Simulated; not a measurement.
# Ga4BiAs3: a trial structure relaxed, part 2 of 4

Where does Ga4BiAs3 go from the start given, BaMg4Si3 type (P4/mmm, No. 123)?

DFT PBE, scalar-relativistic, plane waves, PAW. Earlier steps stand in the parts before.

## Step 3: Rough relaxation on the coarse mesh (candidate A)

Contents of input.yaml:

```yaml
crystal:
  lattice:
    - [4.9275445817, 0.0, 0.0]
    - [0.0, 4.9275445817, 0.0]
    - [0.0, 0.0, 9.205420486]
  atoms:
    - { symbol: Ga, position: [0.0, 0.5, 0.3176] }
    - { symbol: Ga, position: [0.5, 0.0, 0.3176] }
    - { symbol: Ga, position: [0.0, 0.5, 0.6824] }
    - { symbol: Ga, position: [0.5, 0.0, 0.6824] }
    - { symbol: Bi, position: [0.0, 0.0, 0.0] }
    - { symbol: As, position: [0.0, 0.0, 0.5] }
    - { symbol: As, position: [0.5, 0.5, 0.1427] }
    - { symbol: As, position: [0.5, 0.5, 0.8573] }
basis:
  ecutwfc: 420
kpoints:
  mp_grid: { grid: [4, 4, 2] }
hamiltonian:
  xc: pbe
scf:
  occupations: { method: gaussian, width: 0.1 }
  lower_state_search: "off"
output:
  forces: true
  stress: true
  eigenvalues: true
relax:
  adjacent_minimum: "off"
  f_tol: 0.04
  max_steps: 70
  cell: { stress_tol: 0.4 }
```

The run is started by

```
dft run input.yaml --threads 1 --pin off --max-ram 2560MiB --backend cpu --events-out ev --progress --plain --runs-dir out
```

The program printed:

```text
Warning: RAYON_NUM_THREADS=1 ignored (pool sized by the plan → 1); use --threads N
Engine: dft, x86_64-unknown-linux-gnu
Pseudopotentials: kind: paw
Pseudopotential: Ga, paw, valence charge 13, recommended cutoff 420 eV (normal), Ga.paw
Pseudopotential: Bi, paw, valence charge 15, recommended cutoff 420 eV (normal), Bi.paw
Pseudopotential: As, paw, valence charge 15, recommended cutoff 420 eV (normal), As.paw
Functional definition: PBE
  parameter kappa = 0.804
  parameter beta = 0.06672455060314922
  exchange = pbe_x(kappa = kappa, mu = beta*pi^2/3)
  correlation = pbe_c(beta = beta)
Crystal: 8 atoms, lattice volume = 223.514 Å³
Basis set: ecut = 420 eV, 4363 PW (Γ), exchange–correlation on 72×72×128 points (8 copies of the dense FFT grid, shifted against one another)
Bands: 68, of which v1, the nominal top of the filled ones, is band 56 counted from 1 (55 counted from 0)
Symmetry: 16 space group operations
Space group: P4/mmm (ITA 123), of the structure as read, at distance tolerance 6.1e-5 Å
k-points: 12 of 32
Non-local potential: Ga, projectors of the file, l = 0: 2, l = 1: 2, l = 2: 3, l = 3: 1
Non-local potential: Bi, projectors of the file, l = 0: 2, l = 1: 2, l = 2: 2, l = 3: 2
Non-local potential: As, projectors of the file, l = 0: 2, l = 1: 2, l = 2: 3, l = 3: 1
PAW form: soft (Blöchl's): semilocal exchange-correlation on the pseudo side does not see the compensation charge
PAW one-centre angular grid: Ga, 590 points (default); XC on 64 Gauss nodes
PAW one-centre angular grid: Bi, 590 points (default); XC on 64 Gauss nodes
PAW one-centre angular grid: As, 590 points (default); XC on 64 Gauss nodes
Initial density: superposition of atomic densities (neutral atoms: chi_scale 0, normalization atom), corrected by the library's trained network
Initial wavefunctions: pseudopotential atomic-orbital guess
Functional: x = pbe(κ = 0.804, μ = 0.2195149727645171), c = pbe(β = 0.06672455060314922)
SCF iter   1: F=—  HF=-42095.161673 eV  |F-HF|=—  |Δ(HF+E_count)|=         —  Δρ=2.89e-3  dr2=6.46e-2  ethr=1.77e-3  ⟨swp⟩=5.9  Hψ=2905  notcnv=0  defer=1
preconditioner: auto → LDOS  [metal: Δε(μ)=0.074 eV  Ē_g=12.930 eV  σ=0.100 eV  W_gap=0.36  n_scr=54 (ndim 8)  ℏωp=21.1 eV  f_vac=0.029  D(μ)=4.88/eV (n_scr^D=36)  β→1.0]
SCF iter   2: F=—  HF=-42095.152074 eV  |F-HF|=—  |Δ(HF+E_count)|=   9.60e-3  Δρ=1.32e-3  dr2=6.17e-3  ethr=5.77e-5  ⟨swp⟩=2.8  Hψ=1517  notcnv=0  defer=3
SCF iter   3: F=—  HF=-42095.152536 eV  |F-HF|=—  |Δ(HF+E_count)|=   4.62e-4  Δρ=1.33e-3  dr2=4.56e-3  ethr=5.51e-6  ⟨swp⟩=2.0  Hψ=1324  notcnv=0  defer=3
SCF iter   4: F=—  HF=-42095.150175 eV  |F-HF|=—  |Δ(HF+E_count)|=   2.36e-3  Δρ=3.08e-4  dr2=2.24e-4  ethr=4.07e-6  ⟨swp⟩=2.0  Hψ=1319  notcnv=0  defer=3
SCF iter   5: F=—  HF=-42095.150034 eV  |F-HF|=—  |Δ(HF+E_count)|=   1.41e-4  Δρ=6.98e-5  dr2=1.51e-5  ethr=2.00e-7  ⟨swp⟩=2.0  Hψ=1222  notcnv=0  defer=3
SCF iter   6: F=—  HF=-42095.150092 eV  |F-HF|=—  |Δ(HF+E_count)|=   5.85e-5  Δρ=2.25e-5  dr2=2.62e-6  ethr=1.34e-8  ⟨swp⟩=2.0  Hψ=1319  notcnv=0  defer=3
SCF iter   7: F=—  HF=-42095.150092 eV  |F-HF|=—  |Δ(HF+E_count)|=   7.80e-8  Δρ=8.14e-6  dr2=4.24e-7  ethr=2.34e-9  ⟨swp⟩=2.0  Hψ=1322  notcnv=0  defer=3
SCF iter   8: F=-42095.150092 eV  HF=-42095.150092 eV  |F-HF|=8.80e-10  |Δ(HF+E_count)|=   2.74e-8  Δρ=2.42e-6  dr2=1.67e-8  ethr=8.93e-11  ⟨swp⟩=9.2  Hψ=3678  notcnv=0
SCF 1 converged in 8 iterations: F = -42095.150092 eV  dr2 = 1.67e-8
relax step   1: F+E_penalty+E_count = -42095.15009214 eV  Δ(F+E_penalty+E_count) = +0.000e0 eV  max|allowed force component| = 3.289e-1 eV/Å  Δτ_max = 0.0000 Å  P = -5.883 GPa  Ω = 223.514 Å³  (8 SCF iters, dr2 threshold 1.00e-7 eV, accepted)
Crystal: 8 atoms, lattice volume = 196.914 Å³
Basis set: ecut = 420 eV, 3821 PW (Γ), exchange–correlation on 72×72×128 points (8 copies of the dense FFT grid, shifted against one another)
Initial density: handed on by an earlier stage of this run
Initial wavefunctions: those handed on with the density
iter 1 solved again at ethr=4.00e-5 eV; its pass at ethr=3.10e-3 eV (dr2=4.49e-2 eV) is discarded
SCF iter   1: F=—  HF=-42095.996836 eV  |F-HF|=—  |Δ(HF+E_count)|=         —  Δρ=3.46e-3  dr2=4.36e-2  ethr=4.00e-5  ⟨swp⟩=2.0  Hψ=4314  notcnv=0
preconditioner: auto → LDOS  [metal: Δε(μ)=0.082 eV  Ē_g=14.863 eV  σ=0.100 eV  W_gap=0.43  n_scr=46 (ndim 8)  ℏωp=24.0 eV  f_vac=0.022  D(μ)=5.95/eV (n_scr^D=38)  β→1.0]
SCF iter   2: F=—  HF=-42095.988613 eV  |F-HF|=—  |Δ(HF+E_count)|=   8.22e-3  Δρ=1.00e-3  dr2=3.12e-3  ethr=3.90e-5  ⟨swp⟩=2.0  Hψ=1077  notcnv=0
SCF iter   3: F=—  HF=-42095.988713 eV  |F-HF|=—  |Δ(HF+E_count)|=   9.98e-5  Δρ=5.16e-4  dr2=1.19e-3  ethr=2.79e-6  ⟨swp⟩=2.0  Hψ=1492  notcnv=0
SCF iter   4: F=—  HF=-42095.988364 eV  |F-HF|=—  |Δ(HF+E_count)|=   3.50e-4  Δρ=1.14e-4  dr2=2.77e-5  ethr=1.07e-6  ⟨swp⟩=3.0  Hψ=1564  notcnv=0
SCF iter   5: F=—  HF=-42095.988410 eV  |F-HF|=—  |Δ(HF+E_count)|=   4.63e-5  Δρ=4.40e-5  dr2=4.24e-6  ethr=2.47e-8  ⟨swp⟩=2.0  Hψ=1247  notcnv=0
SCF iter   6: F=-42095.988407 eV  HF=-42095.988408 eV  |F-HF|=6.01e-7  |Δ(HF+E_count)|=   2.24e-6  Δρ=1.64e-5  dr2=7.88e-7  ethr=7.14e-10  ⟨swp⟩=7.3  Hψ=3871  notcnv=0
SCF 2 converged in 6 iterations: F = -42095.988407 eV  dr2 = 7.88e-7
relax step   2: F+E_penalty+E_count = -42095.98840695 eV  Δ(F+E_penalty+E_count) = -8.383e-1 eV  max|allowed force component| = 3.335e-1 eV/Å  Δτ_max = 0.0360 Å  P = -2.589 GPa  Ω = 196.914 Å³  energy of the carried Pulay correction = +4.646e-3 eV  (6 SCF iters, dr2 threshold 8.00e-7 eV, accepted)
Crystal: 8 atoms, lattice volume = 178.764 Å³
Basis set: ecut = 420 eV, 3527 PW (Γ), exchange–correlation on 72×72×128 points (8 copies of the dense FFT grid, shifted against one another)
iter 1 solved again at ethr=3.87e-5 eV; its pass at ethr=3.10e-3 eV (dr2=4.33e-2 eV) is discarded
SCF iter   1: F=—  HF=-42096.256029 eV  |F-HF|=—  |Δ(HF+E_count)|=         —  Δρ=4.04e-3  dr2=4.32e-2  ethr=3.87e-5  ⟨swp⟩=2.0  Hψ=5108  notcnv=0
preconditioner: auto → LDOS  [metal: Δε(μ)=0.044 eV  Ē_g=15.186 eV  σ=0.100 eV  W_gap=0.24  n_scr=54 (ndim 8)  ℏωp=25.1 eV  f_vac=0.021  D(μ)=5.82/eV (n_scr^D=38)  β→1.0]
SCF iter   2: F=—  HF=-42096.249006 eV  |F-HF|=—  |Δ(HF+E_count)|=   7.02e-3  Δρ=1.05e-3  dr2=2.96e-3  ethr=3.86e-5  ⟨swp⟩=2.1  Hψ=1084  notcnv=0
SCF iter   3: F=—  HF=-42096.249420 eV  |F-HF|=—  |Δ(HF+E_count)|=   4.13e-4  Δρ=4.94e-4  dr2=7.91e-4  ethr=2.64e-6  ⟨swp⟩=2.0  Hψ=1292  notcnv=0
SCF iter   4: F=—  HF=-42096.249209 eV  |F-HF|=—  |Δ(HF+E_count)|=   2.10e-4  Δρ=2.33e-4  dr2=1.75e-4  ethr=7.06e-7  ⟨swp⟩=2.0  Hψ=1253  notcnv=0
SCF iter   5: F=—  HF=-42096.249165 eV  |F-HF|=—  |Δ(HF+E_count)|=   4.38e-5  Δρ=1.16e-4  dr2=3.40e-5  ethr=1.56e-7  ⟨swp⟩=2.0  Hψ=1249  notcnv=0
SCF iter   6: F=—  HF=-42096.249158 eV  |F-HF|=—  |Δ(HF+E_count)|=   7.54e-6  Δρ=4.15e-5  dr2=7.16e-6  ethr=3.03e-8  ⟨swp⟩=2.0  Hψ=1244  notcnv=0
SCF iter   7: F=-42096.249157 eV  HF=-42096.249158 eV  |F-HF|=4.78e-7  |Δ(HF+E_count)|=   1.16e-7  Δρ=1.22e-5  dr2=6.10e-7  ethr=7.14e-10  ⟨swp⟩=6.6  Hψ=4555  notcnv=0
SCF 3 converged in 7 iterations: F = -42096.249157 eV  dr2 = 6.10e-7
relax step   3: F+E_penalty+E_count = -42096.24915733 eV  Δ(F+E_penalty+E_count) = -2.608e-1 eV  max|allowed force component| = 2.099e-1 eV/Å  Δτ_max = 0.0431 Å  P = +1.497 GPa  Ω = 178.764 Å³  energy of the carried Pulay correction = +8.171e-3 eV  (7 SCF iters, dr2 threshold 8.00e-7 eV, accepted)
[... 12 lines left out ...]
relax step   4: F+E_penalty+E_count = -42096.39417399 eV  Δ(F+E_penalty+E_count) = -1.450e-1 eV  max|allowed force component| = 1.946e-1 eV/Å  Δτ_max = 0.0515 Å  P = +2.607 GPa  Ω = 174.568 Å³  energy of the carried Pulay correction = +9.032e-3 eV  (7 SCF iters, dr2 threshold 8.00e-7 eV, accepted)
[... 12 lines left out ...]
relax step   5: F+E_penalty+E_count = -42096.50014409 eV  Δ(F+E_penalty+E_count) = -1.060e-1 eV  max|allowed force component| = 1.001e-2 eV/Å  Δτ_max = 0.0389 Å  P = +0.094 GPa  Ω = 181.126 Å³  energy of the carried Pulay correction = +7.694e-3 eV  (7 SCF iters, dr2 threshold 8.00e-7 eV, accepted)
Basis set: ecut = 420 eV, 3489 PW (Γ), exchange–correlation on 60×60×144 points (8 copies of the dense FFT grid, shifted against one another)
Initial wavefunctions: pseudopotential atomic-orbital guess (no wavefunctions were taken with the density)
iter 1 solved again at ethr=7.44e-8 eV; its pass at ethr=3.10e-3 eV (dr2=8.33e-5 eV) is discarded
SCF iter   1: F=—  HF=-42096.491222 eV  |F-HF|=—  |Δ(HF+E_count)|=         —  Δρ=5.19e-4  dr2=3.37e-5  ethr=7.44e-8  ⟨swp⟩=3.2  Hψ=5053  notcnv=0
preconditioner: auto → LDOS  [insulator: Δε(μ)=0.125 eV  Ē_g=15.113 eV  σ=0.100 eV  W_gap=0.56  n_scr=54 (ndim 8)  ℏωp=25.0 eV  f_vac=0.021  D(μ)=2.73/eV (n_scr^D=16)  ε∞_Penn≈3.7  β→1.0]
SCF iter   2: F=—  HF=-42096.495100 eV  |F-HF|=—  |Δ(HF+E_count)|=   3.88e-3  Δρ=1.34e-4  dr2=1.80e-5  ethr=3.01e-8  ⟨swp⟩=2.1  Hψ=1493  notcnv=0
SCF iter   3: F=—  HF=-42096.495090 eV  |F-HF|=—  |Δ(HF+E_count)|=   1.00e-5  Δρ=8.59e-5  dr2=1.00e-5  ethr=1.61e-8  ⟨swp⟩=2.2  Hψ=1494  notcnv=0
SCF iter   4: F=—  HF=-42096.495083 eV  |F-HF|=—  |Δ(HF+E_count)|=   6.54e-6  Δρ=2.80e-5  dr2=8.31e-7  ethr=8.97e-9  ⟨swp⟩=2.0  Hψ=1206  notcnv=0
SCF iter   5: F=—  HF=-42096.495082 eV  |F-HF|=—  |Δ(HF+E_count)|=   6.67e-7  Δρ=5.43e-6  dr2=3.64e-8  ethr=7.42e-10  ⟨swp⟩=2.0  Hψ=1483  notcnv=0
SCF iter   6: F=-42096.495082 eV  HF=-42096.495082 eV  |F-HF|=1.27e-9  |Δ(HF+E_count)|=   7.04e-8  Δρ=8.28e-7  dr2=2.17e-9  ethr=4.57e-12  ⟨swp⟩=3.0  Hψ=3461  notcnv=0
SCF 6 converged in 6 iterations: F = -42096.495082 eV  dr2 = 2.17e-9
relax step   6: F+E_penalty+E_count = -42096.49508249 eV  Δ(F+E_penalty+E_count) = +5.062e-3 eV  max|allowed force component| = 1.003e-2 eV/Å  Δτ_max = 0.0000 Å  P = +0.089 GPa  Ω = 181.126 Å³  stress off target by 1.66e-1 GPa  SCF on the basis re-selected at this cell (its energy is not comparable with the rows above)  (6 SCF iters)
basis re-selected at this cell: Δ(F+E_penalty+E_count) = +5.062e-3 eV, ΔP = -0.005 GPa vs the last step (what re-selecting the basis moved, of the pressure what is left beyond the Pulay correction that the steps carried, after the strain that the cell walked since its last selection, with what the two solves' SCF thresholds leave and, on support functions, any second-order correction that the steps lacked; it is no measure of the basis error at this ecutwfc). The dense FFT grid was sized anew with the basis: this SCF ran on 30×30×72 points, the steps before it on 36×36×64, so part of this shift can come from that change (see relax.cell in the input reference). This SCF's stress stands 1.66e-1 GPa from its target on what of the cell is left free (relax.cell.stress_tol is 4.00e-1 GPa) and its largest allowed force component is 1.00e-2 eV/Å (relax.f_tol is 4.00e-2 eV/Å): within both
SCF converged after 6 iterations
Free energy (F): -42096.495082 eV
Harris-Foulkes:  -42096.495082 eV  (|F-HF|=1.27e-9)
Internal energy: -42096.481422 eV  (E = F + TS)
E sigma→0 (E₀):  -42096.488252 eV
Entropy (-TS):   -0.013660 eV (-1.708 meV/atom)
Fermi energy:    9.751141 eV
--- Per-component energies (eV) ---
  E_band       = -996.548439
  E_kinetic    = 1064.937465
  E_local      = -14350.749537  (includes V_loc(G=0)·N_el)
  E_nonlocal   = 236.351112
  E_hartree    = 6936.817306
  E_xc         = -665.838925
  E_vxc        = -613.244935  (∫ρ·V_xc dr)
  E_paw        = -24107.519213  (= ΣΔE_a)
  E_vpaw       = -1207.474886  (= ΣTr[D̂ρ^β])
  E_aug_tail   = -0.000910  (compensation charges beyond the density's cutoff)
  E_ewald      = -11210.478721
  E_smearing   = -0.013660  (= −TS)
  E_closure    = -0.000000  (closes the sum)
  Σ components = -42096.495082   (vs F -42096.495082, Δ=0.00e0)
--- Forces (eV/Å), atoms counted from 1 ---
  atom   1  Ga     0.00000000     0.00000000     0.00401548
  atom   2  Ga     0.00000000     0.00000000     0.00401548
  atom   3  Ga     0.00000000     0.00000000    -0.00401548
  atom   4  Ga     0.00000000     0.00000000    -0.00401548
  atom   5  Bi     0.00000000    -0.00000000     0.00000000
  atom   6  As     0.00000000     0.00000000     0.00000000
  atom   7  As     0.00000000     0.00000000     0.01002960
  atom   8  As     0.00000000     0.00000000    -0.01002960
  max |Σ_I F_I| component: 7.89e-31 eV/Å
--- Stress (GPa, compression-positive) ---
        0.165772       0.000000       0.000000
        0.000000       0.165772       0.000000
        0.000000       0.000000      -0.063364
  P = ⅓ Tr σ = 0.0894 GPa (0.894 kbar)
--- Band table (eV; the first three rows and the last of 12) ---
  k-point 0: bands = ["-26.3051", "-26.2886", "-26.2886", "-26.2825", "-26.2820", "-26.2820", "-26.2539", "-26.2533", "-26.2508", "-26.2501", "-26.1472", "-26.1388", "-26.1388", "-26.1029", "-26.0996", "-13.4488", "-13.4467", "-13.4403", "-13.4403", "-13.4342", "-5.4250", "-5.4165", "-5.4148", "-5.4020", "-5.3272", "-5.3139", "-5.3139", "-5.3080", "-5.2955", "-5.2955", "-5.2257", "-5.2257", "-5.2169", "-5.2169", "-5.2062", "-5.1905", "-5.1887", "-5.1779", "-5.1092", "-5.1090", "-3.5223", "-2.1775", "-1.9538", "0.1867", "2.7701", "3.8037", "6.0431", "6.0431", "6.9437", "7.3621", "7.3621", "7.6536", "7.6536", "7.7287", "8.2966", "8.7787", "8.9507", "10.5341", "11.1460", "11.2453", "11.2453", "11.8140", "11.8140", "13.7156", "13.8288", "14.0472", "14.0472", "14.3620"]
  k-point 1: bands = ["-26.3051", "-26.2886", "-26.2886", "-26.2825", "-26.2820", "-26.2820", "-26.2539", "-26.2533", "-26.2508", "-26.2501", "-26.1472", "-26.1388", "-26.1388", "-26.1029", "-26.0996", "-13.4489", "-13.4467", "-13.4403", "-13.4403", "-13.4342", "-5.4222", "-5.4165", "-5.4148", "-5.4056", "-5.3261", "-5.3135", "-5.3135", "-5.3088", "-5.2959", "-5.2959", "-5.2257", "-5.2257", "-5.2170", "-5.2170", "-5.2062", "-5.1905", "-5.1887", "-5.1780", "-5.1092", "-5.1090", "-3.3999", "-2.7712", "-1.1604", "-0.1349", "2.2099", "5.0503", "6.3574", "6.3574", "6.4872", "6.4872", "6.7944", "6.9679", "7.6737", "8.2020", "8.6980", "8.6980", "10.0158", "10.0158", "10.5951", "11.5373", "11.5645", "12.4184", "12.6976", "12.6976", "12.8067", "13.1251", "14.0839", "14.0839"]
  k-point 2: bands = ["-26.3051", "-26.2887", "-26.2886", "-26.2825", "-26.2820", "-26.2819", "-26.2537", "-26.2531", "-26.2509", "-26.2502", "-26.1471", "-26.1389", "-26.1388", "-26.1026", "-26.0996", "-13.4480", "-13.4433", "-13.4399", "-13.4388", "-13.4370", "-5.3891", "-5.3766", "-5.3745", "-5.3683", "-5.3215", "-5.3061", "-5.3003", "-5.2960", "-5.2838", "-5.2825", "-5.2496", "-5.2384", "-5.2349", "-5.2281", "-5.2214", "-5.2111", "-5.2107", "-5.1936", "-5.1593", "-5.1584", "-3.0934", "-1.8967", "-1.6322", "-0.3438", "2.7488", "3.2695", "4.3268", "5.0222", "6.5035", "7.0618", "7.5843", "7.6960", "7.8713", "7.8920", "8.7692", "8.8778", "10.6342", "11.0214", "11.0718", "11.6690", "11.7088", "11.8237", "12.4348", "12.8817", "13.0363", "13.1359", "14.6555", "14.6670"]
  k-point 11: bands = ["-26.3048", "-26.2888", "-26.2888", "-26.2822", "-26.2821", "-26.2821", "-26.2531", "-26.2525", "-26.2511", "-26.2504", "-26.1469", "-26.1389", "-26.1389", "-26.1020", "-26.0998", "-13.4482", "-13.4450", "-13.4450", "-13.4391", "-13.4214", "-5.3913", "-5.3757", "-5.3706", "-5.3498", "-5.3498", "-5.3437", "-5.3437", "-5.3150", "-5.2608", "-5.2608", "-5.2587", "-5.2587", "-5.2134", "-5.2126", "-5.2077", "-5.2069", "-5.1929", "-5.1929", "-5.1696", "-5.1696", "-1.5456", "-1.0919", "-0.7822", "-0.6522", "2.7813", "2.7813", "3.2032", "3.2032", "5.1413", "5.2584", "6.1768", "6.1768", "6.4899", "6.4899", "7.0662", "7.3163", "11.2379", "11.6085", "11.6085", "11.9907", "12.1116", "12.1116", "12.2068", "12.4732", "15.8691", "15.8691", "17.2868", "17.2868"]
--- Relaxed structure (5 steps of the walk, 5 accepted, 1 SCFs on fresh bases) ---
  F+E_penalty+E_count = -42096.49508249 eV   max|allowed force component| = 1.003e-2 eV/Å   (the final SCF, on the basis selected at the relaxed cell)
  cell:  # Å, volume = 181.1265 Å³
    - [4.280112489165723, 5.004024657390036e-33, 0.0]
    - [2.502012328695018e-33, 4.280112489165723, 0.0]
    - [0.0, 0.0, 9.88716129286028]
  atoms:
    - { symbol: Ga, position: [1.8206578827909022e-35, 0.5, 0.31608394805640544] }
    - { symbol: Ga, position: [0.5, 9.275049591576327e-36, 0.31608394805640544] }
    - { symbol: Ga, position: [2.6145715926871465e-35, 0.5, 0.6839160519435944] }
    - { symbol: Ga, position: [0.5, -1.9084464180194685e-37, 0.6839160519435944] }
    - { symbol: Bi, position: [-1.2328563860407988e-35, 9.275049591576287e-36, 1.884458704102707e-19] }
    - { symbol: As, position: [4.5077504393627966e-35, 1.5382078129239688e-35, 0.5] }
    - { symbol: As, position: [0.5, 0.5, 0.14721732587270092] }
    - { symbol: As, position: [0.5, 0.5, 0.852782674127299] }
```

It took 46 s on 1 thread of Intel Xeon 6975P-C (Granite Rapids), shared host; peak memory 0.6 GiB.

The steps of the relaxation:

```
step  E - E(step 1) (eV/cell)  largest force component (eV/Å)  pressure (GPa)  volume (Å³)
   1                   0.0000                          0.3289           -5.88       223.51
   2                  -0.8383                          0.3335           -2.59       196.91
   3                  -1.0991                          0.2099            1.50       178.76
   4                  -1.2441                          0.1946            2.61       174.57
   5                  -1.3501                          0.0100            0.09       181.13
   6                  -1.3450                          0.0100            0.09       181.13
```

Step 1 is the start. Step 6 repeats the geometry before it on a plane-wave basis chosen anew for that cell, so its energy need not be comparable with the rows above.

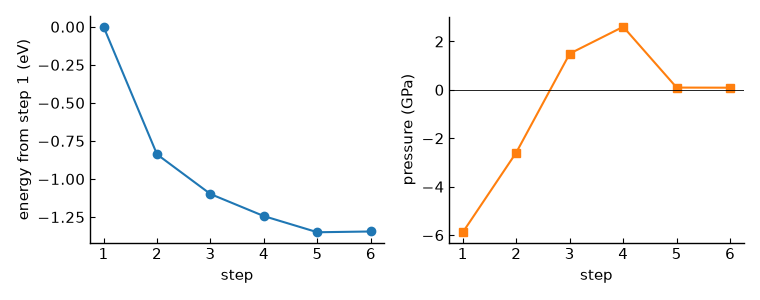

Energy and pressure along the relaxation.

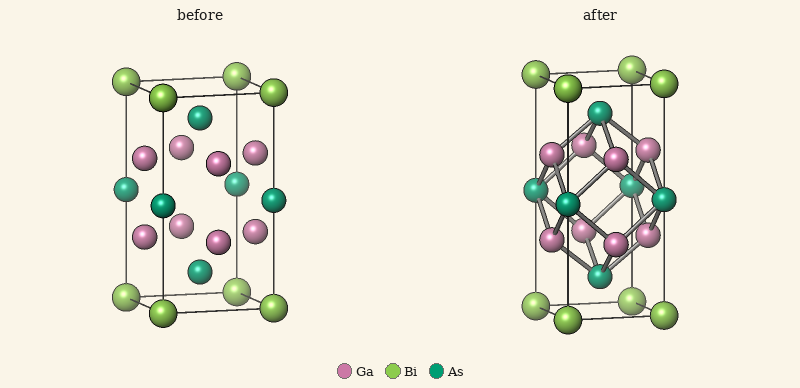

The structure before (left) and after (right) the relaxation, drawn at the same scale.

|  | before | after | change |
| --- | --- | --- | --- |
| a (Å) | 4.928 | 4.280 | -13.1 % |
| b (Å) | 4.928 | 4.280 | -13.1 % |
| c (Å) | 9.205 | 9.887 | +7.4 % |
| volume (Å³/atom) | 27.94 | 22.64 | -19.0 % |
| shortest distance (Å) | 2.627 | 2.714 | +3.3 % |
| space group (0.01 Å) | P4/mmm | P4/mmm | same |

The run keeps the 16 symmetry operations of the start, so it could not have lowered the symmetry.

(Continued in part 3 of 4.)
